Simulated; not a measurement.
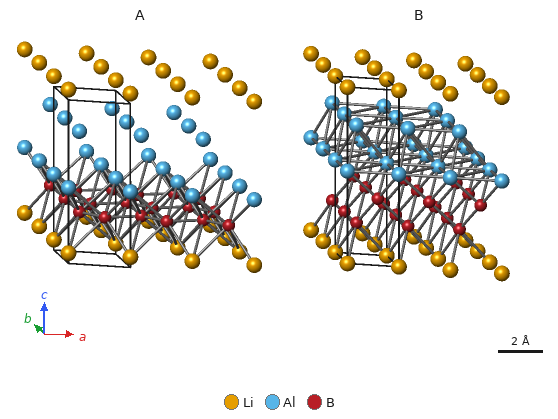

Two geometries of crystalline LiAl$_{2}$B$_{2}$ (a generated structure, set up in P3m1) (coarse preliminary run), drawn at one scale. One is the start of a relaxation, the other its converged end. A ball-and-stick model of the cell of the calculation, repeated 3 × 3 × 1 with one cell outlined, seen slightly off an axis.

These are results of an electronic-structure code, DFT PBE, scalar-relativistic, plane waves, PAW, not measurements. Set-up: plane-wave cutoff 420 eV; k-point mesh 6 × 6 × 2; occupations gaussian; smearing width 0.1 eV; no spin polarisation; cell and atoms relaxed; force threshold 0.04 eV/Å; at most 70 steps.

> Which of the two is the end point?

Structure A is the relaxed one. Over 10 accepted moves (12 points after the start) the energy falls by 6.313 eV per cell of the calculation. The largest force component goes from 6.3 to 0.011 eV/Å. Pressure: 52.67 GPa at the start and −0.04 GPa at the end. The SCF was repeated twice at an unchanged geometry on a basis and grid sized afresh for the cell, which shifted the energy by 87.3 meV per cell of the calculation at most. A B atom moves most relative to the cell: 0.68 Å along −c. By element the largest moves are B 0.68 Å, Li 0.49 Å, Al 0.47 Å. The drawn cell changes as follows: a = b 2.492 → 2.999 Å (+20.4 %), c 8.359 → 7.752 Å (−7.3 %); the volume changes by +34.3 %. Near-neighbour distances that change, for instance: B–Li 3.332 → 2.365 Å, Al–B 3.102 → 2.302 Å, Al–Al 2.363 → 2.887 Å, Al–Al 2.492 → 2.999 Å. Bond angles that change, for instance: B–B–B 77.7° → 120.0°, Al–B–B 179.9° → 140.1°, Li–B–B 106.2° → 69.0°. The space group stays P3m1 (No. 156).

Limits of the set-up: the k-point mesh may be coarse for a cell with partly filled bands.

The PBE cell relaxation behind this (5 atoms in its input) took 9.8 s on one thread of Intel Xeon 6975P-C (Granite Rapids), with a peak memory of 0.38 GiB. The command was `dft run input.yaml --threads 1 --pin off --max-ram 2048MiB --backend cpu --events-out ev --progress --plain --runs-dir out`. The host was shared, and the program was a development build.
